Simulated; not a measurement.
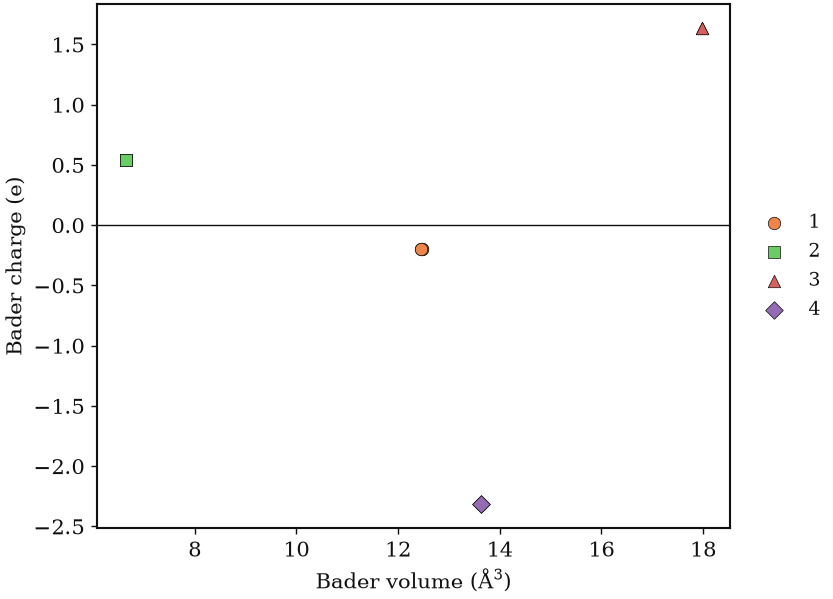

Bader charges of the atoms (positive: electrons lost), against the volumes of their basins.

Calculation on CeNi$_{2}$B$_{2}$C, space group I4/mmm (No. 139), 12 atoms in the cell, a structure borrowed from another compound.

DFT with PBE, PAW plane waves, Ueff = 3.42 eV on Ce f; Ueff = 3.49 eV on Ni d, spin-polarised, 5×5×5 k mesh, 420 eV cutoff, cold smearing of 0.018 eV.

Which number is which element?

Answer. 1 is Ni; 2 is B; 3 is Ce; 4 is C. The Bader charges are Ce +1.63 e, B +0.54 e, Ni −0.20 e and C −2.32 e.

The run may have settled in a state above the lowest, so this need not be the ground state. The structure was built from a prototype or by substitution, so it need not be a known phase.

The run behind this (12 atoms in its input) took 7.8 min of wall time on 2 threads (processor not recorded). The program was a development build.
